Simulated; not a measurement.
**C2H3S (charge +1): molecular dynamics (part 1 of 3)**

- system: C2H3S, charge +1
- method: UKS BLYP-D4/STO-3G

It belongs to a series of runs on one base structure; here: dynamics from the start. Figures and captions count atoms from 1; the log counts them from 0 in places.

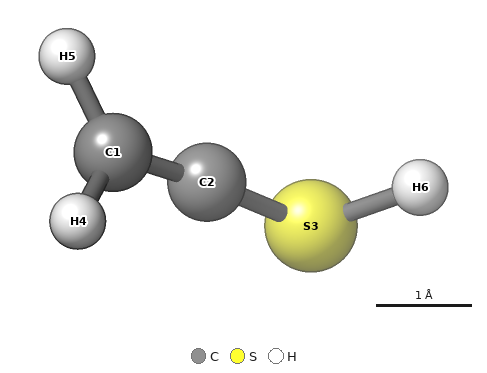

**Figure 1.** The structure as given in the input (ball-and-stick view, seen at a tilt; atoms are numbered from 1 in the order of the input).

Input
```yaml
crystal:
  periodic: [false, false, false]
  atoms:
    - { symbol: C, position_ang: [-0.669154, 0.017325, -0.846881] }
    - { symbol: C, position_ang: [0.155458, -0.205881, 0.159344] }
    - { symbol: S, position_ang: [1.179938, -0.677867, 1.371093] }
    - { symbol: H, position_ang: [-1.782186, 0.016977, -0.702975] }
    - { symbol: H, position_ang: [-0.286704, 0.240031, -1.878249] }
    - { symbol: H, position_ang: [1.402638, 0.609416, 1.897669] }
total_charge: 1
magnetization:
  spin_polarized: true
basis:
  gaussian: { orbitals: STO-3G }
hamiltonian:
  xc: blyp
  dispersion: d4
md:
  timestep: 0.5
  n_steps: 266
  ensemble: nvt_langevin
  temperature: 700.0
  initial_velocities: maxwell_boltzmann
  seed: 252275
  friction: 0.005
```

Run as:
```bash
dft run input.yaml --threads 1 --pin off --max-ram 2048MiB --backend cpu --events-out ev --progress --plain --runs-dir out
```

What the program printed
```
Engine: dft, aarch64-unknown-linux-gnu
Functional definition: BLYP
  parameter beta = 0.0042
  parameter a = 0.04918
  parameter b = 0.132
  parameter c = 0.2533
  parameter d = 0.349
  exchange = b88_x(beta = beta)
  correlation = lyp_c(a = a, b = b, c = c, d = d)
299 factors; integrals over basis functions are off by at most 1.2e-5 eV
mean field evaluation 1: about -12797.9307 eV, gradient 2.4e1 eV
mean field evaluation 2: about -12783.1607 eV, gradient 4.9e1 eV
mean field evaluation 4: about -12801.8815 eV, gradient 6.2e0 eV
mean field evaluation 8: about -12802.0260 eV, gradient 1.7e-1 eV
mean field -12802.02629402 eV, -470.4657887803 hartree, gradient 6.8e-6 eV, S^2 0.000000; 0 other end points of the search recorded, 0 dependent functions left out
the calculation of the forces begins
reference -12802.02651394 eV, -470.4657968619 hartree; 15, 15 occupied and 7, 7 virtual orbitals, 299 factors
md step     0: t =     0.00 fs  T =   583.3 K  F+E_penalty+E_count = -12802.19742987 eV  E_kin = 0.452410 eV  (26 SCF iters)
these checks for a lower state are left out or cut short: starts, cluster_reference, orbital_swaps, neighbouring_geometries, increment
299 factors; integrals over basis functions are off by at most 1.1e-5 eV
mean field evaluation 16: about -12802.1060 eV, gradient 4.0e-1 eV
mean field -12802.02089182 eV, -470.4655902529 hartree, gradient 1.4e-5 eV, S^2 0.000000; 0 other end points of the search recorded, 0 dependent functions left out
the calculation of the forces begins
reference -12802.02111198 eV, -470.4655983437 hartree; 15, 15 occupied and 7, 7 virtual orbitals, 299 factors
md step     1: t =     0.50 fs  T =   562.8 K  F+E_penalty+E_count = -12802.19175927 eV  E_kin = 0.436461 eV  (28 SCF iters, 3 dispersion substeps)
[... from here on the SCF iterations and repeated set-up lines of each step are left out, up to the last step ...]
md step     2: t =     1.00 fs  T =   523.8 K  F+E_penalty+E_count = -12802.17647423 eV  E_kin = 0.406219 eV  (28 SCF iters, 3 dispersion substeps)
md step     3: t =     1.50 fs  T =   484.8 K  F+E_penalty+E_count = -12802.15453122 eV  E_kin = 0.376024 eV  (28 SCF iters, 3 dispersion substeps)
md step     4: t =     2.00 fs  T =   439.9 K  F+E_penalty+E_count = -12802.12940361 eV  E_kin = 0.341177 eV  (28 SCF iters, 3 dispersion substeps)
md step     5: t =     2.50 fs  T =   397.6 K  F+E_penalty+E_count = -12802.10412457 eV  E_kin = 0.308374 eV  (28 SCF iters, 3 dispersion substeps)
md step     6: t =     3.00 fs  T =   390.6 K  F+E_penalty+E_count = -12802.08061787 eV  E_kin = 0.302948 eV  (28 SCF iters, 3 dispersion substeps)
md step     7: t =     3.50 fs  T =   359.2 K  F+E_penalty+E_count = -12802.05936794 eV  E_kin = 0.278601 eV  (28 SCF iters, 3 dispersion substeps)
md step     8: t =     4.00 fs  T =   329.9 K  F+E_penalty+E_count = -12802.04136264 eV  E_kin = 0.255838 eV  (28 SCF iters, 3 dispersion substeps)
md step     9: t =     4.50 fs  T =   296.0 K  F+E_penalty+E_count = -12802.02674262 eV  E_kin = 0.229534 eV  (28 SCF iters, 3 dispersion substeps)
md step    10: t =     5.00 fs  T =   290.8 K  F+E_penalty+E_count = -12802.01206802 eV  E_kin = 0.225533 eV  (28 SCF iters, 3 dispersion substeps)
md step    11: t =     5.50 fs  T =   262.5 K  F+E_penalty+E_count = -12801.99705637 eV  E_kin = 0.203576 eV  (28 SCF iters, 3 dispersion substeps)
md step    12: t =     6.00 fs  T =   270.7 K  F+E_penalty+E_count = -12801.98270525 eV  E_kin = 0.209920 eV  (28 SCF iters, 3 dispersion substeps)
md step    13: t =     6.50 fs  T =   246.5 K  F+E_penalty+E_count = -12801.96994856 eV  E_kin = 0.191141 eV  (28 SCF iters, 3 dispersion substeps)
md step    14: t =     7.00 fs  T =   218.1 K  F+E_penalty+E_count = -12801.95978438 eV  E_kin = 0.169174 eV  (24 SCF iters, 3 dispersion substeps)
md step    15: t =     7.50 fs  T =   230.8 K  F+E_penalty+E_count = -12801.95345659 eV  E_kin = 0.178990 eV  (23 SCF iters, 3 dispersion substeps)
md step    16: t =     8.00 fs  T =   229.1 K  F+E_penalty+E_count = -12801.95337365 eV  E_kin = 0.177690 eV  (24 SCF iters, 3 dispersion substeps)
md step    17: t =     8.50 fs  T =   235.4 K  F+E_penalty+E_count = -12801.95865162 eV  E_kin = 0.182584 eV  (23 SCF iters, 3 dispersion substeps)
md step    18: t =     9.00 fs  T =   244.9 K  F+E_penalty+E_count = -12801.96881785 eV  E_kin = 0.189916 eV  (23 SCF iters, 3 dispersion substeps)
md step    19: t =     9.50 fs  T =   242.6 K  F+E_penalty+E_count = -12801.98362774 eV  E_kin = 0.188182 eV  (27 SCF iters, 3 dispersion substeps)
md step    20: t =    10.00 fs  T =   291.7 K  F+E_penalty+E_count = -12802.00034266 eV  E_kin = 0.226206 eV  (29 SCF iters, 3 dispersion substeps)
md step    21: t =    10.50 fs  T =   338.4 K  F+E_penalty+E_count = -12802.01593296 eV  E_kin = 0.262449 eV  (28 SCF iters, 3 dispersion substeps)
md step    22: t =    11.00 fs  T =   330.5 K  F+E_penalty+E_count = -12802.02886328 eV  E_kin = 0.256328 eV  (30 SCF iters, 3 dispersion substeps)
md step    23: t =    11.50 fs  T =   345.4 K  F+E_penalty+E_count = -12802.03921492 eV  E_kin = 0.267877 eV  (29 SCF iters, 3 dispersion substeps)
md step    24: t =    12.00 fs  T =   358.5 K  F+E_penalty+E_count = -12802.04635461 eV  E_kin = 0.278026 eV  (29 SCF iters, 3 dispersion substeps)
md step    25: t =    12.50 fs  T =   378.8 K  F+E_penalty+E_count = -12802.05036523 eV  E_kin = 0.293767 eV  (29 SCF iters, 3 dispersion substeps)
md step    26: t =    13.00 fs  T =   382.1 K  F+E_penalty+E_count = -12802.05274630 eV  E_kin = 0.296330 eV  (29 SCF iters, 3 dispersion substeps)
md step    27: t =    13.50 fs  T =   386.9 K  F+E_penalty+E_count = -12802.05327590 eV  E_kin = 0.300034 eV  (29 SCF iters, 3 dispersion substeps)
md step    28: t =    14.00 fs  T =   400.5 K  F+E_penalty+E_count = -12802.05144851 eV  E_kin = 0.310620 eV  (28 SCF iters, 3 dispersion substeps)
md step    29: t =    14.50 fs  T =   387.1 K  F+E_penalty+E_count = -12802.04871539 eV  E_kin = 0.300190 eV  (29 SCF iters, 3 dispersion substeps)
md step    30: t =    15.00 fs  T =   382.2 K  F+E_penalty+E_count = -12802.04714933 eV  E_kin = 0.296418 eV  (29 SCF iters, 3 dispersion substeps)
md step    31: t =    15.50 fs  T =   352.9 K  F+E_penalty+E_count = -12802.04774166 eV  E_kin = 0.273663 eV  (29 SCF iters, 3 dispersion substeps)
md step    32: t =    16.00 fs  T =   348.3 K  F+E_penalty+E_count = -12802.05166081 eV  E_kin = 0.270160 eV  (29 SCF iters, 3 dispersion substeps)
md step    33: t =    16.50 fs  T =   341.1 K  F+E_penalty+E_count = -12802.05774309 eV  E_kin = 0.264545 eV  (28 SCF iters, 3 dispersion substeps)
md step    34: t =    17.00 fs  T =   372.3 K  F+E_penalty+E_count = -12802.06476116 eV  E_kin = 0.288741 eV  (29 SCF iters, 3 dispersion substeps)
md step    35: t =    17.50 fs  T =   387.3 K  F+E_penalty+E_count = -12802.07074457 eV  E_kin = 0.300340 eV  (30 SCF iters, 3 dispersion substeps)
md step    36: t =    18.00 fs  T =   410.1 K  F+E_penalty+E_count = -12802.07402875 eV  E_kin = 0.318078 eV  (28 SCF iters, 3 dispersion substeps)
md step    37: t =    18.50 fs  T =   395.9 K  F+E_penalty+E_count = -12802.07400871 eV  E_kin = 0.307073 eV  (28 SCF iters, 3 dispersion substeps)
md step    38: t =    19.00 fs  T =   419.0 K  F+E_penalty+E_count = -12802.06963057 eV  E_kin = 0.324930 eV  (27 SCF iters, 3 dispersion substeps)
md step    39: t =    19.50 fs  T =   425.7 K  F+E_penalty+E_count = -12802.06048914 eV  E_kin = 0.330140 eV  (28 SCF iters, 3 dispersion substeps)
md step    40: t =    20.00 fs  T =   469.1 K  F+E_penalty+E_count = -12802.04704881 eV  E_kin = 0.363842 eV  (28 SCF iters, 3 dispersion substeps)
md step    41: t =    20.50 fs  T =   456.1 K  F+E_penalty+E_count = -12802.02784242 eV  E_kin = 0.353728 eV  (28 SCF iters, 3 dispersion substeps)
md step    42: t =    21.00 fs  T =   421.8 K  F+E_penalty+E_count = -12802.00288581 eV  E_kin = 0.327109 eV  (28 SCF iters, 3 dispersion substeps)
md step    43: t =    21.50 fs  T =   365.8 K  F+E_penalty+E_count = -12801.97599185 eV  E_kin = 0.283712 eV  (28 SCF iters, 3 dispersion substeps)
md step    44: t =    22.00 fs  T =   332.2 K  F+E_penalty+E_count = -12801.95115590 eV  E_kin = 0.257635 eV  (28 SCF iters, 3 dispersion substeps)
md step    45: t =    22.50 fs  T =   332.0 K  F+E_penalty+E_count = -12801.93038364 eV  E_kin = 0.257505 eV  (27 SCF iters, 3 dispersion substeps)
md step    46: t =    23.00 fs  T =   311.6 K  F+E_penalty+E_count = -12801.91393615 eV  E_kin = 0.241639 eV  (28 SCF iters, 3 dispersion substeps)
md step    47: t =    23.50 fs  T =   303.0 K  F+E_penalty+E_count = -12801.90193911 eV  E_kin = 0.235030 eV  (28 SCF iters, 3 dispersion substeps)
md step    48: t =    24.00 fs  T =   278.0 K  F+E_penalty+E_count = -12801.89427453 eV  E_kin = 0.215638 eV  (23 SCF iters, 3 dispersion substeps)
md step    49: t =    24.50 fs  T =   293.0 K  F+E_penalty+E_count = -12801.89163567 eV  E_kin = 0.227204 eV  (23 SCF iters, 3 dispersion substeps)
md step    50: t =    25.00 fs  T =   260.5 K  F+E_penalty+E_count = -12801.89535321 eV  E_kin = 0.202046 eV  (23 SCF iters, 3 dispersion substeps)
md step    51: t =    25.50 fs  T =   254.1 K  F+E_penalty+E_count = -12801.90286504 eV  E_kin = 0.197068 eV  (23 SCF iters, 3 dispersion substeps)
md step    52: t =    26.00 fs  T =   253.9 K  F+E_penalty+E_count = -12801.90977831 eV  E_kin = 0.196913 eV  (23 SCF iters, 3 dispersion substeps)
md step    53: t =    26.50 fs  T =   275.2 K  F+E_penalty+E_count = -12801.91512111 eV  E_kin = 0.213418 eV  (23 SCF iters, 3 dispersion substeps)
md step    54: t =    27.00 fs  T =   274.5 K  F+E_penalty+E_count = -12801.91951404 eV  E_kin = 0.212903 eV  (23 SCF iters, 3 dispersion substeps)
md step    55: t =    27.50 fs  T =   267.4 K  F+E_penalty+E_count = -12801.92325290 eV  E_kin = 0.207410 eV  (23 SCF iters, 3 dispersion substeps)
md step    56: t =    28.00 fs  T =   231.9 K  F+E_penalty+E_count = -12801.92750148 eV  E_kin = 0.179844 eV  (23 SCF iters, 3 dispersion substeps)
md step    57: t =    28.50 fs  T =   234.2 K  F+E_penalty+E_count = -12801.93577092 eV  E_kin = 0.181641 eV  (23 SCF iters, 3 dispersion substeps)
md step    58: t =    29.00 fs  T =   256.2 K  F+E_penalty+E_count = -12801.94951474 eV  E_kin = 0.198683 eV  (23 SCF iters, 3 dispersion substeps)
md step    59: t =    29.50 fs  T =   284.9 K  F+E_penalty+E_count = -12801.96708487 eV  E_kin = 0.220967 eV  (29 SCF iters, 3 dispersion substeps)
md step    60: t =    30.00 fs  T =   331.1 K  F+E_penalty+E_count = -12801.98775122 eV  E_kin = 0.256825 eV  (28 SCF iters, 3 dispersion substeps)
md step    61: t =    30.50 fs  T =   327.0 K  F+E_penalty+E_count = -12802.00817841 eV  E_kin = 0.253594 eV  (29 SCF iters, 3 dispersion substeps)
md step    62: t =    31.00 fs  T =   340.8 K  F+E_penalty+E_count = -12802.02538297 eV  E_kin = 0.264294 eV  (29 SCF iters, 3 dispersion substeps)
md step    63: t =    31.50 fs  T =   333.5 K  F+E_penalty+E_count = -12802.03845085 eV  E_kin = 0.258651 eV  (29 SCF iters, 3 dispersion substeps)
md step    64: t =    32.00 fs  T =   326.4 K  F+E_penalty+E_count = -12802.04775606 eV  E_kin = 0.253177 eV  (29 SCF iters, 3 dispersion substeps)
md step    65: t =    32.50 fs  T =   331.0 K  F+E_penalty+E_count = -12802.05545122 eV  E_kin = 0.256747 eV  (28 SCF iters, 3 dispersion substeps)
md step    66: t =    33.00 fs  T =   345.9 K  F+E_penalty+E_count = -12802.06377624 eV  E_kin = 0.268243 eV  (28 SCF iters, 3 dispersion substeps)
md step    67: t =    33.50 fs  T =   366.8 K  F+E_penalty+E_count = -12802.07392419 eV  E_kin = 0.284489 eV  (27 SCF iters, 3 dispersion substeps)
md step    68: t =    34.00 fs  T =   377.1 K  F+E_penalty+E_count = -12802.08507880 eV  E_kin = 0.292466 eV  (28 SCF iters, 3 dispersion substeps)
md step    69: t =    34.50 fs  T =   377.0 K  F+E_penalty+E_count = -12802.09694772 eV  E_kin = 0.292374 eV  (28 SCF iters, 3 dispersion substeps)
md step    70: t =    35.00 fs  T =   372.9 K  F+E_penalty+E_count = -12802.10748010 eV  E_kin = 0.289244 eV  (28 SCF iters, 3 dispersion substeps)
md step    71: t =    35.50 fs  T =   389.0 K  F+E_penalty+E_count = -12802.11316007 eV  E_kin = 0.301666 eV  (28 SCF iters, 3 dispersion substeps)
md step    72: t =    36.00 fs  T =   394.1 K  F+E_penalty+E_count = -12802.11278399 eV  E_kin = 0.305633 eV  (27 SCF iters, 3 dispersion substeps)
md step    73: t =    36.50 fs  T =   381.1 K  F+E_penalty+E_count = -12802.10641288 eV  E_kin = 0.295575 eV  (28 SCF iters, 3 dispersion substeps)
md step    74: t =    37.00 fs  T =   349.8 K  F+E_penalty+E_count = -12802.09645792 eV  E_kin = 0.271266 eV  (28 SCF iters, 3 dispersion substeps)
md step    75: t =    37.50 fs  T =   345.9 K  F+E_penalty+E_count = -12802.08546768 eV  E_kin = 0.268291 eV  (28 SCF iters, 3 dispersion substeps)
md step    76: t =    38.00 fs  T =   325.3 K  F+E_penalty+E_count = -12802.07430544 eV  E_kin = 0.252270 eV  (28 SCF iters, 3 dispersion substeps)
md step    77: t =    38.50 fs  T =   332.4 K  F+E_penalty+E_count = -12802.06245405 eV  E_kin = 0.257760 eV  (28 SCF iters, 3 dispersion substeps)
md step    78: t =    39.00 fs  T =   313.1 K  F+E_penalty+E_count = -12802.05179941 eV  E_kin = 0.242860 eV  (28 SCF iters, 3 dispersion substeps)
md step    79: t =    39.50 fs  T =   319.4 K  F+E_penalty+E_count = -12802.04401166 eV  E_kin = 0.247746 eV  (28 SCF iters, 3 dispersion substeps)
md step    80: t =    40.00 fs  T =   328.8 K  F+E_penalty+E_count = -12802.03760240 eV  E_kin = 0.255000 eV  (27 SCF iters, 3 dispersion substeps)
md step    81: t =    40.50 fs  T =   311.0 K  F+E_penalty+E_count = -12802.03203852 eV  E_kin = 0.241237 eV  (28 SCF iters, 3 dispersion substeps)
md step    82: t =    41.00 fs  T =   320.3 K  F+E_penalty+E_count = -12802.02588949 eV  E_kin = 0.248424 eV  (28 SCF iters, 3 dispersion substeps)
md step    83: t =    41.50 fs  T =   324.1 K  F+E_penalty+E_count = -12802.01867218 eV  E_kin = 0.251368 eV  (28 SCF iters, 3 dispersion substeps)
md step    84: t =    42.00 fs  T =   332.6 K  F+E_penalty+E_count = -12802.01025747 eV  E_kin = 0.257961 eV  (28 SCF iters, 3 dispersion substeps)
md step    85: t =    42.50 fs  T =   290.8 K  F+E_penalty+E_count = -12802.00131818 eV  E_kin = 0.225552 eV  (27 SCF iters, 3 dispersion substeps)
md step    86: t =    43.00 fs  T =   273.1 K  F+E_penalty+E_count = -12801.99446203 eV  E_kin = 0.211833 eV  (28 SCF iters, 3 dispersion substeps)
md step    87: t =    43.50 fs  T =   277.2 K  F+E_penalty+E_count = -12801.99271609 eV  E_kin = 0.214984 eV  (23 SCF iters, 3 dispersion substeps)
md step    88: t =    44.00 fs  T =   284.3 K  F+E_penalty+E_count = -12801.99548292 eV  E_kin = 0.220529 eV  (23 SCF iters, 3 dispersion substeps)
md step    89: t =    44.50 fs  T =   282.0 K  F+E_penalty+E_count = -12802.00351356 eV  E_kin = 0.218717 eV  (23 SCF iters, 3 dispersion substeps)
md step    90: t =    45.00 fs  T =   305.5 K  F+E_penalty+E_count = -12802.01751280 eV  E_kin = 0.236961 eV  (28 SCF iters, 3 dispersion substeps)
md step    91: t =    45.50 fs  T =   338.0 K  F+E_penalty+E_count = -12802.03400818 eV  E_kin = 0.262139 eV  (28 SCF iters, 3 dispersion substeps)
md step    92: t =    46.00 fs  T =   348.0 K  F+E_penalty+E_count = -12802.05025428 eV  E_kin = 0.269921 eV  (28 SCF iters, 3 dispersion substeps)
md step    93: t =    46.50 fs  T =   375.2 K  F+E_penalty+E_count = -12802.06191320 eV  E_kin = 0.291018 eV  (28 SCF iters, 3 dispersion substeps)
md step    94: t =    47.00 fs  T =   365.5 K  F+E_penalty+E_count = -12802.06640393 eV  E_kin = 0.283436 eV  (28 SCF iters, 3 dispersion substeps)
md step    95: t =    47.50 fs  T =   352.0 K  F+E_penalty+E_count = -12802.06332013 eV  E_kin = 0.273004 eV  (28 SCF iters, 3 dispersion substeps)
md step    96: t =    48.00 fs  T =   348.0 K  F+E_penalty+E_count = -12802.05446354 eV  E_kin = 0.269893 eV  (28 SCF iters, 3 dispersion substeps)
md step    97: t =    48.50 fs  T =   318.2 K  F+E_penalty+E_count = -12802.04295752 eV  E_kin = 0.246816 eV  (28 SCF iters, 3 dispersion substeps)
md step    98: t =    49.00 fs  T =   326.3 K  F+E_penalty+E_count = -12802.03137717 eV  E_kin = 0.253087 eV  (28 SCF iters, 3 dispersion substeps)
md step    99: t =    49.50 fs  T =   305.9 K  F+E_penalty+E_count = -12802.02348521 eV  E_kin = 0.237215 eV  (29 SCF iters, 3 dispersion substeps)
md step   100: t =    50.00 fs  T =   310.8 K  F+E_penalty+E_count = -12802.02289347 eV  E_kin = 0.241068 eV  (27 SCF iters, 3 dispersion substeps)
md step   101: t =    50.50 fs  T =   291.0 K  F+E_penalty+E_count = -12802.02872768 eV  E_kin = 0.225702 eV  (29 SCF iters, 3 dispersion substeps)
md step   102: t =    51.00 fs  T =   288.9 K  F+E_penalty+E_count = -12802.03830605 eV  E_kin = 0.224054 eV  (29 SCF iters, 3 dispersion substeps)
md step   103: t =    51.50 fs  T =   294.0 K  F+E_penalty+E_count = -12802.04921136 eV  E_kin = 0.228041 eV  (29 SCF iters, 3 dispersion substeps)
md step   104: t =    52.00 fs  T =   289.0 K  F+E_penalty+E_count = -12802.05989573 eV  E_kin = 0.224150 eV  (29 SCF iters, 3 dispersion substeps)
md step   105: t =    52.50 fs  T =   289.2 K  F+E_penalty+E_count = -12802.06694849 eV  E_kin = 0.224285 eV  (29 SCF iters, 3 dispersion substeps)
md step   106: t =    53.00 fs  T =   313.6 K  F+E_penalty+E_count = -12802.06915573 eV  E_kin = 0.243198 eV  (29 SCF iters, 3 dispersion substeps)
md step   107: t =    53.50 fs  T =   339.3 K  F+E_penalty+E_count = -12802.06679554 eV  E_kin = 0.263169 eV  (29 SCF iters, 3 dispersion substeps)
md step   108: t =    54.00 fs  T =   346.8 K  F+E_penalty+E_count = -12802.06013147 eV  E_kin = 0.268975 eV  (29 SCF iters, 3 dispersion substeps)
md step   109: t =    54.50 fs  T =   293.4 K  F+E_penalty+E_count = -12802.05018912 eV  E_kin = 0.227578 eV  (29 SCF iters, 3 dispersion substeps)
md step   110: t =    55.00 fs  T =   294.7 K  F+E_penalty+E_count = -12802.04083692 eV  E_kin = 0.228591 eV  (29 SCF iters, 3 dispersion substeps)
md step   111: t =    55.50 fs  T =   287.0 K  F+E_penalty+E_count = -12802.03361078 eV  E_kin = 0.222596 eV  (29 SCF iters, 3 dispersion substeps)
md step   112: t =    56.00 fs  T =   282.0 K  F+E_penalty+E_count = -12802.03070919 eV  E_kin = 0.218686 eV  (29 SCF iters, 3 dispersion substeps)
md step   113: t =    56.50 fs  T =   259.7 K  F+E_penalty+E_count = -12802.03355714 eV  E_kin = 0.201421 eV  (29 SCF iters, 3 dispersion substeps)
```

The BLYP-D4/STO-3G dynamics run behind this (6 atoms in its input) took 4.5 min of wall time on one thread of Arm Neoverse V1. The host was shared, and the program was a development build.
